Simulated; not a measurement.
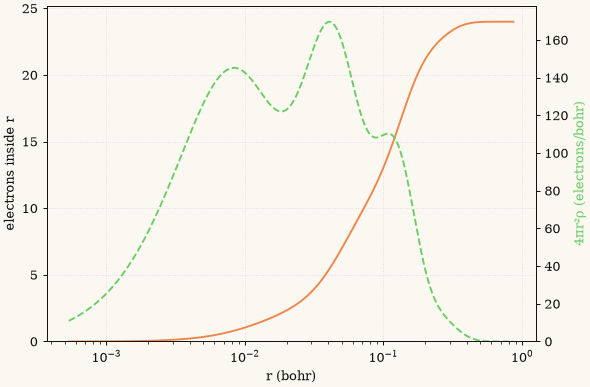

The plutonium ion Pu⁷⁰⁺; electrons: [Ne] 3s2 3p4 3d6 4d2 (open shells shared over both j by 2j + 1). The calculation used the in-house radial solver at this level: Dirac Kohn-Sham, PBEsol, spin-unpolarised, spherical densities, finite nucleus.

The plot shows the number of electrons inside radius r (solid) and the radial density 4πr²ρ (dashed).

Q: Describe it and give its main numbers.

Answer: The count levels off at 24 electrons. Half of them lie within 0.0903 bohr, 90 % within 0.212 bohr and 99 % within 0.378 bohr. The radial density has minima at 0.0183 and 0.0879 bohr, where the count stands at 2.1 and 11.7; these part the shells that the density resolves.

Cost: the run behind this took 0.09 s on one thread (processor not recorded).
